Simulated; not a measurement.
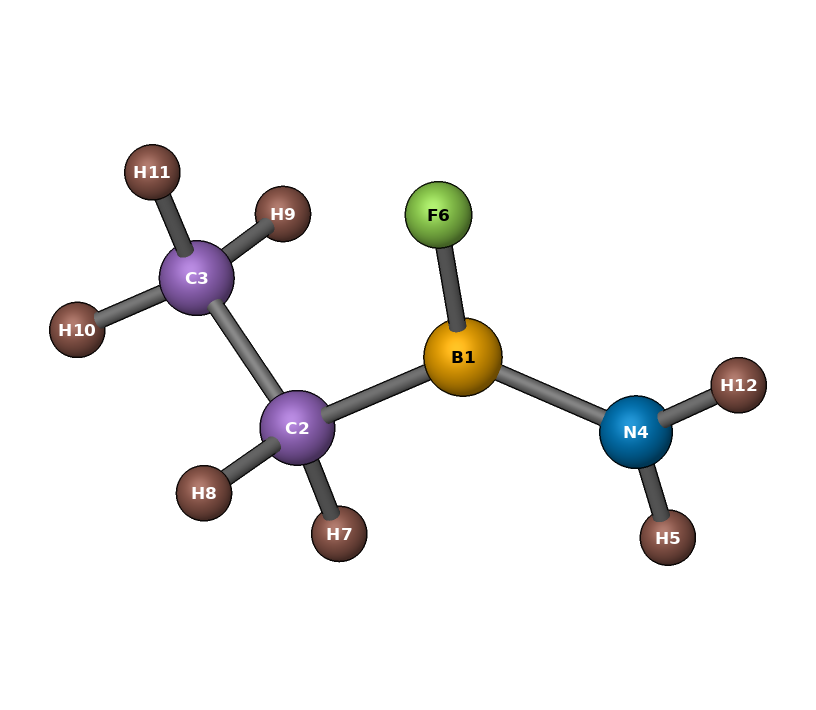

The questions are on Mulliken charges. The computed structure is the end point of a PBE0-D4/def2-TZVP optimisation. Method: RKS PBE0-D4/def2-TZVP.

Question: Which atom carries the highest charge (most positive or least negative)?

Answer: B1 (0.35 e).

Question: And the lowest?

Answer: N4 (−0.49 e).

Give the Mulliken charges atom by atom.

| atom | value (e) |
| --- | --- |
| B1 | 0.35 |
| C2 | −0.28 |
| C3 | −0.36 |
| N4 | −0.49 |
| H5 | 0.24 |
| F6 | −0.29 |
| H7 | 0.10 |
| H8 | 0.12 |
| H9 | 0.12 |
| H10 | 0.12 |
| H11 | 0.14 |
| H12 | 0.24 |

Mulliken values depend strongly on the basis set and can even reverse the polarity of a bond.

The PBE0-D4/def2-TZVP run behind this (12 atoms in its input) took 47 s of wall time on 4 threads of Arm Neoverse V2. The host was shared, and the program was a development build.
